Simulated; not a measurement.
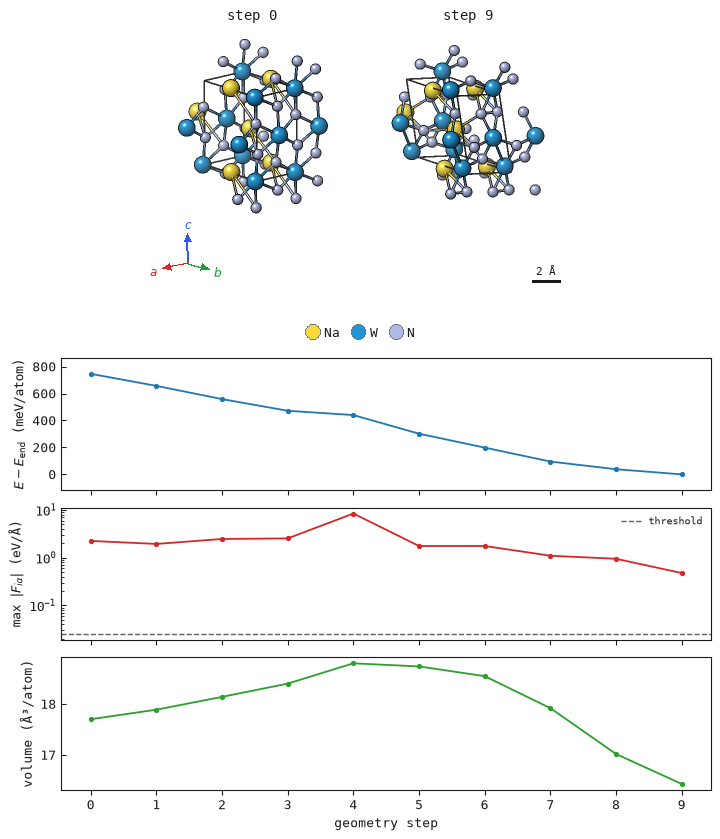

First and last geometry of a relaxation of a crystal of NaWN$_{2}$ (a generated structure, set up in P1) (coarse preliminary run), with the history of the run. The picture is a ball-and-stick view of the cell of the calculation, seen from a free direction.

These are results of DFT PBE, scalar-relativistic, plane waves, PAW, not measurements. (plane-wave cutoff 420 eV; k-point mesh 6 × 4 × 4; occupations gaussian; smearing width 0.2 eV; no spin polarisation; cell and atoms relaxed; force threshold 0.025 eV/Å; at most 60 steps)

> Read the history and describe the run.

The run was cut off at its time limit before the relaxation converged, so the last structure is only a point on the way. After 9 geometry steps the energy has fallen by 746 meV per atom. Largest force component: 2.3 eV/Å at the start, 0.48 eV/Å at the end. The pressure goes from 1.51 to −1.13 GPa. The largest moves relative to the cell, 0.80 Å, are those of Na and N atoms. Largest moves by element: N 0.80 Å, Na 0.80 Å, W 0.53 Å. The drawn cell changes as follows: a 3.702 → 3.916 Å (+5.8 %), b 6.015 → 5.717 Å (−4.9 %), c 6.363 → 6.176 Å (−2.9 %), α 88.5° → 90.3°, β 89.7° → 72.0°, γ 90.5° → 91.9°; the volume changes by −7.2 %. Near-neighbour distances that change, for instance: N–W 2.364 → 3.745 Å, N–W 2.451 → 3.762 Å, N–Na 3.731 → 2.607 Å, N–Na 3.620 → 2.813 Å. New bonds form: N–Na (3.62 → 2.81 Å), N–Na (3.73 → 2.61 Å). Bonds break: N–W (2.36 → 3.74 Å), N–W (2.45 → 3.76 Å). Bond angles that change, for instance: N–W–N 171.6° → 123.0°, N–W–N 169.8° → 125.6°, N–W–N 170.9° → 127.8°. The space group stays P1 (No. 1).

Cost: the PBE cell relaxation behind this (8 atoms in its input) was stopped at its time limit after 6.9 min of wall time on one thread of Arm Neoverse V1, with a peak memory of 0.49 GiB. Command: `dft run input.yaml --threads 1 --pin off --max-ram 2048MiB --backend cpu --events-out ev --progress --plain --runs-dir out`. The host was shared, so the time is rough. The program was a development build.
